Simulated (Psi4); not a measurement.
# C2H3O (vinyloxy radical) at UDSD-PBEP86/aug-cc-pVDZ (density fitting for correlation)

What is the vertical doublet–quartet gap of C2H3O (vinyloxy radical) at UDSD-PBEP86/aug-cc-pVDZ (density fitting for correlation)? 

Program for the calculation: Psi4 1.11.

3 further runs of the same task are left out: 3 set aside as unsound or not needed.

**1. The structure to begin with**

C2H3O has 6 atoms, charge 0, and is taken as a doublet. As SMILES, `C=C[O]`. The coordinates come from a PBE0-D4/def2-TZVP relaxation.

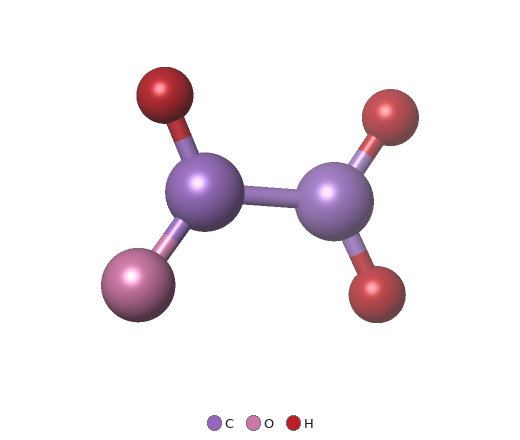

The structure, seen from a chosen angle (carbon purple, oxygen pink, hydrogen red).

**2. The energy at UDSD-PBEP86/aug-cc-pVDZ (density fitting for correlation)**

The input, job.json:

```json
{
  "schema_name": "qcschema_input",
  "schema_version": 1,
  "molecule": {
    "schema_name": "qcschema_molecule",
    "schema_version": 2,
    "symbols": ["C", "C", "O", "H", "H", "H"],
    "geometry": [-1.01213731, 0.10544672, -0.90895827, 1.00382252, -0.10525775, 0.85037676, 1.86119126, -2.14068175, 1.55146515, -1.84796318, -1.59644063, -1.68147831, -1.72456406, 1.93507955, -1.4883483, 1.79920824, 1.68110036, 1.58944864],
    "molecular_charge": 0,
    "molecular_multiplicity": 2,
    "fix_symmetry": "c1"
  },
  "driver": "energy",
  "model": {
    "method": "dsd-pbep86",
    "basis": "aug-cc-pVDZ"
  },
  "keywords": {
    "reference": "uks",
    "puream": true,
    "e_convergence": 1e-09,
    "d_convergence": 1e-08,
    "scf_type": "pk",
    "dft_radial_points": 99,
    "dft_spherical_points": 590,
    "num_frozen_docc": 3,
    "maxiter": 200
  }
}
```

Run with:

```console
psi4 --qcschema job.json -n 1 --memory 1600MB
```

stdout:

```text
[...]
  Running in c1 symmetry.
[...]
  Nuclear repulsion =   63.818565205601310
[...]
  Multiplicity = 2
[...]
  Nalpha       = 12
  Nbeta        = 11
[...]
    Number of basis functions: 96
[...]
   @UKS iter   1:  -152.55855370111655   -7.50499e-01   4.41473e-03 DIIS/ADIIS
[...]
   @UKS iter  15:  -152.65701425414053   -6.84963e-12   9.97045e-09 DIIS
[...]
   @S^2 Observed:                8.342855234E-01
[...]
    Orbital Energies [Eh]
    ---------------------
    Alpha Occupied:
       1A    -20.095077     2A    -10.953245     3A    -10.913152
       4A     -1.304399     5A     -0.954497     6A     -0.732487
       7A     -0.633410     8A     -0.589895     9A     -0.550674
      10A     -0.533139    11A     -0.398612    12A     -0.374302
    Alpha Virtual:
      13A      0.022190    14A      0.037170    15A      0.047629
      16A      0.075968    17A      0.087103    18A      0.095680
      19A      0.106294    20A      0.132826    21A      0.141678
      22A      0.145482    23A      0.159640    24A      0.184485
      25A      0.205214    26A      0.233362    27A      0.238011
[...]
  @UKS Final Energy:  -152.65701425414053
   => Energetics <=
    Nuclear Repulsion Energy =             63.8185652056013097
    One-Electron Energy =                -333.3540357220279020
    Two-Electron Energy =                 122.7134047034746231
    DFT Exchange-Correlation Energy =      -5.8349484411885797
    Empirical Dispersion Energy =           0.0000000000000000
    VV10 Nonlocal Energy =                  0.0000000000000000
    Total Energy =                       -152.6570142541405346
[...]
 Multipole Moments:
 ------------------------------------------------------------------------------------
     Multipole            Electronic (a.u.)      Nuclear  (a.u.)        Total (a.u.)
 ------------------------------------------------------------------------------------
 L = 1.  Multiply by 2.5417464519 to convert [e a0] to [Debye]
 Dipole X            :          1.2388782           -1.8412631           -0.6023848
 Dipole Y            :         -1.2302994            2.1124940            0.8821946
 Dipole Z            :          1.0546107           -1.5604870           -0.5058764
 Magnitude           :                                                    1.1819669
[...]
```

The result, in JSON:

```text
{
 "driver": "energy",
 "model": {
  "method": "dsd-pbep86",
  "basis": "aug-cc-pVDZ"
 },
 "success": true,
 "return_result": -152.887615774795,
 "properties": {
  "calcinfo_nbasis": 96,
  "calcinfo_nmo": 96,
  "calcinfo_nalpha": 12,
  "calcinfo_nbeta": 11,
  "calcinfo_natom": 6,
  "nuclear_repulsion_energy": 63.81856520560131,
  "return_energy": -152.887615774795,
  "scf_one_electron_energy": -333.3540357220279,
  "scf_two_electron_energy": 122.71340470347462,
  "scf_xc_energy": -5.83494844118858,
  "scf_dipole_moment": [-0.6023848223063526, 0.8821945861054046, -0.5058763838782514],
  "scf_total_energy": -152.65701425414053,
  "scf_iterations": 15
 }
}
```

Wall time 36 s (1 thread of Intel Xeon Platinum 8259CL at 2.50GHz (Skylake/Cascade Lake), shared host); peak memory 0.88 GiB.

**3. The quartet at the same level**

The input, job.dat:

```
memory 1.6 GB

molecule system {
  0 4
  C
  C 1 1.420301
  O 2 1.226226 1 123.03752
  H 1 1.083433 2 119.25557 3 0.00616
  H 1 1.083302 4 119.60805 2 -179.99816
  H 2 1.106213 3 120.18984 1 -179.99153
  symmetry c1
}

set reference uks
set puream true
set e_convergence 1e-09
set d_convergence 1e-08
set scf_type pk
set dft_radial_points 99
set dft_spherical_points 590
set num_frozen_docc 3
set maxiter 200

E, wfn = energy("dsd-pbep86/aug-cc-pVDZ", return_wfn=True)
print_variables()
```

Run with:

```console
psi4 -i job.dat -o job.out -n 1
```

job.out:

```text
[...]
  Running in c1 symmetry.
[...]
  Nuclear repulsion =   63.818560874649535
[...]
  Multiplicity = 4
[...]
  Nalpha       = 13
  Nbeta        = 10
[...]
    Number of basis functions: 96
[...]
   @UKS iter   1:  -152.39643799646868   -5.88384e-01   3.70645e-03 ADIIS/DIIS
[...]
   @UKS iter  16:  -152.49934482713954   -1.79057e-12   4.81711e-09 DIIS
[...]
   @S^2 Observed:                3.771717782E+00
[...]
    Orbital Energies [Eh]
    ---------------------
    Alpha Occupied:
       1A    -20.185764     2A    -10.900995     3A    -10.894019
       4A     -1.391084     5A     -0.961108     6A     -0.768434
       7A     -0.689510     8A     -0.630875     9A     -0.629449
      10A     -0.538843    11A     -0.479576    12A     -0.414559
      13A     -0.182921
    Alpha Virtual:
      14A      0.025516    15A      0.037320    16A      0.046432
      17A      0.087457    18A      0.088953    19A      0.108092
      20A      0.121474    21A      0.131858    22A      0.145606
      23A      0.160188    24A      0.186066    25A      0.195663
[...]
  @UKS Final Energy:  -152.49934482713954
   => Energetics <=
    Nuclear Repulsion Energy =             63.8185608746495348
    One-Electron Energy =                -332.9129744124188619
    Two-Electron Energy =                 122.4365432267057372
    DFT Exchange-Correlation Energy =      -5.8414745160759169
    Empirical Dispersion Energy =           0.0000000000000000
    VV10 Nonlocal Energy =                  0.0000000000000000
    Total Energy =                       -152.4993448271395380
[...]
 Multipole Moments:
 ------------------------------------------------------------------------------------
     Multipole            Electronic (a.u.)      Nuclear  (a.u.)        Total (a.u.)
 ------------------------------------------------------------------------------------
 L = 1.  Multiply by 2.5417464519 to convert [e a0] to [Debye]
 Dipole X            :         -0.0000414            0.0000951            0.0000537
 Dipole Y            :         -1.5363246            1.9168359            0.3805113
 Dipole Z            :          2.3243414           -2.5717194           -0.2473780
 Magnitude           :                                                    0.4538554
[...]
```

It took 38 s on 1 thread of Intel Xeon Platinum 8259CL at 2.50GHz (Skylake/Cascade Lake), shared host; peak memory 0.87 GiB.

**4. Results**

At UDSD-PBEP86/aug-cc-pVDZ (density fitting for correlation), 3 core orbitals frozen:

| quantity | value |
| --- | --- |
| doublet: total energy | -152.88762 Eh |
| doublet: HOMO energy (SCF part's orbitals) (highest over α and β) | -10.19 eV |
| doublet: LUMO energy (SCF part's orbitals) (lowest over α and β) | -0.73 eV |
| doublet: ⟨S²⟩ | 0.834 |
| quartet: total energy | -152.70667 Eh |
| quartet: HOMO energy (SCF part's orbitals) (highest over α and β) | -4.98 eV |
| quartet: LUMO energy (SCF part's orbitals) (lowest over α and β) | -1.03 eV |
| quartet: ⟨S²⟩ | 3.772 |
| vertical energy of the quartet above the doublet | 4.924 eV |

What this shows: At this shape the quartet lies 4.92 eV (114 kcal/mol) above the doublet.
